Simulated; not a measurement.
**CH4FNOSi (SMILES N=C(F)O[SiH3]): density, localisation and related maps**

The calculation's input:

```
crystal:
  periodic: [false, false, false]
  atoms:
    - {symbol: N, position_ang: [1.645696, 0.938538, 0.192961]}
    - {symbol: C, position_ang: [1.378029, -0.267101, 0.000382]}
    - {symbol: F, position_ang: [2.362364, -1.137545, -0.107943]}
    - {symbol: O, position_ang: [0.226866, -0.916464, -0.129506]}
    - {symbol: Si, position_ang: [-1.279500, -0.187510, -0.070111]}
    - {symbol: H, position_ang: [0.821628, 1.525602, 0.262606]}
    - {symbol: H, position_ang: [-1.374699, 0.826091, -1.148140]}
    - {symbol: H, position_ang: [-2.236255, -1.292892, -0.267025]}
    - {symbol: H, position_ang: [-1.455528, 0.464982, 1.249674]}
basis:
  gaussian: {orbitals: def2-TZVPP}
hamiltonian: {xc: pbe0, dispersion: d4}
output: {orbitals: {seedname: orbitals}}
```

Launched as:

```sh
dft run in.yaml --threads 2 --pin off --events-out ev --progress --plain --max-ram 4352MiB
```

Geometry: PBE0-D4/def2-TZVP.

Level of theory: RKS PBE0-D4/def2-TZVPP.

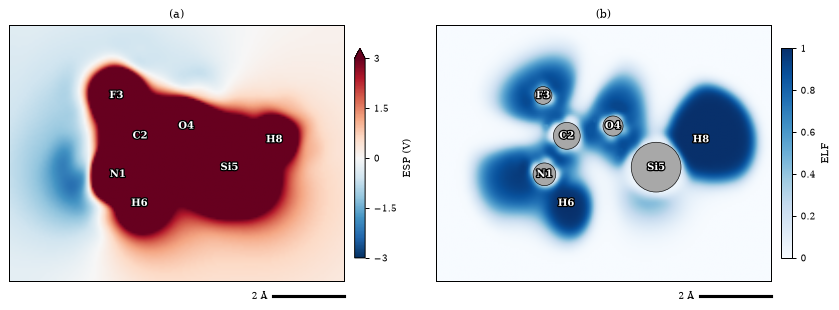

Figure 1. (a) molecular electrostatic potential; (b) ELF on the plane of atoms C2, O4 and Si5. Grey discs cover the atomic cores in the ELF map.

Question: Interpret the plot.

Answer: Atoms in the plane: N, C, F, O, Si and H.
C–N (1.25 Å): the ELF peaks at about 0.90 between the atoms; a short, multiple covalent bond.
C–F (1.32 Å): the ELF peaks at about 0.85 between the atoms (a shared but strongly polarised pair).
C–O (1.33 Å): the ELF peaks at about 0.85 between the atoms (a polar covalent bond).
Si–O (1.67 Å): the ELF peaks at about 0.85 between the atoms; a polar covalent bond.
N–H (1.01 Å): the ELF climbs to about 1 towards the hydrogen, as it does in any bond to H (a covalent bond by its length).
The ELF also peaks beside N1, O4 and F3, away from the bonds: lone-pair regions.
In this plane, outside the dense part of the molecule, the potential is most negative (−2.3 V) near N1.

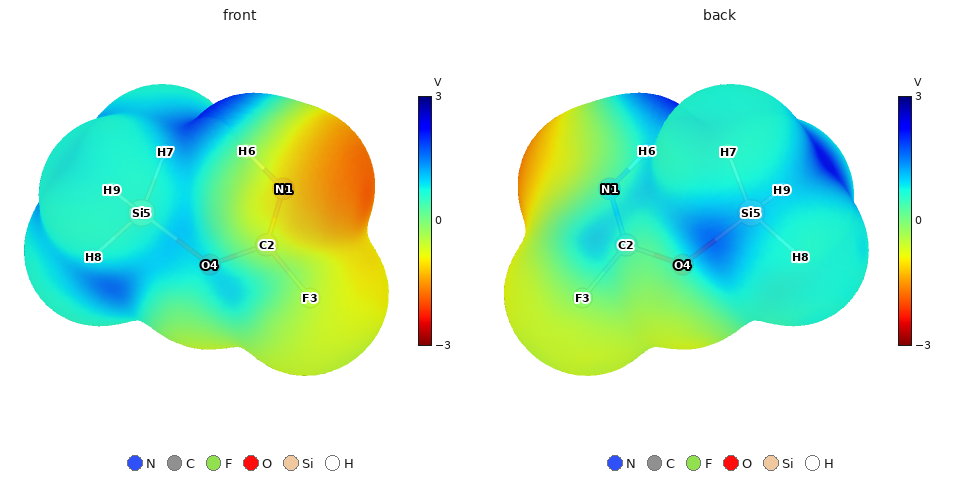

Figure 2. The electrostatic potential painted on the density surface at 0.002 e/bohr³, seen from the front and from behind; the colour scale runs from red (negative) to blue (positive).

Question: Where is the surface potential most negative and most positive?

Answer: The most negative region (about −1.8 V, or −42 kcal/mol for a unit charge) lies over N1, the most positive (about +2.2 V, or +51 kcal/mol for a unit charge) over Si5. N1 is a likely acceptor of a hydrogen bond.

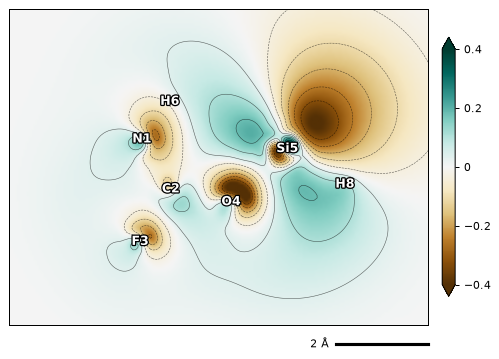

Figure 3. The LUMO on the plane of atoms C2, N1 and H6 (values in Å⁻³ᐟ²; the overall sign is arbitrary).

Question: Where does this orbital lie, and at what energy?

Answer: It lies mainly on Si5 (about 60 %), H8 (about 10 %), O4 (about 10 %), H7 (about 5 %) and H9 (about 5 %). Its energy is −0.46 eV.

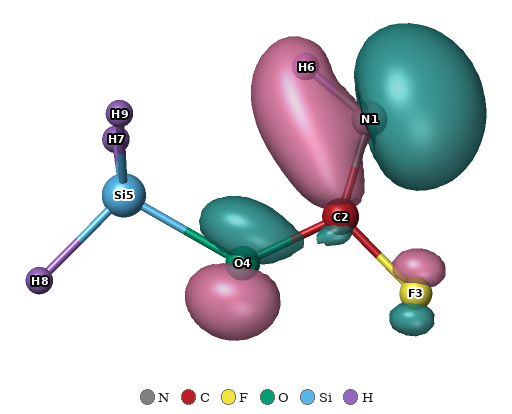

Figure 4. The HOMO−1 at ±0.15 Å⁻³ᐟ² (teal and pink are the two phases), seen across its widest extent.

Question: Where does this orbital lie, and at what energy?

Answer: It lies mainly on N1 (about 70 %), O4 (about 10 %), C2 (about 10 %) and H6 (about 5 %); largely a lone pair of N1. Its energy is −8.68 eV.

The PBE0-D4/def2-TZVPP single point behind this (9 atoms in its input) took 7.5 s (wall time) on 2 threads of Intel Xeon Platinum 8488C. The host was shared, and the program was a development build.
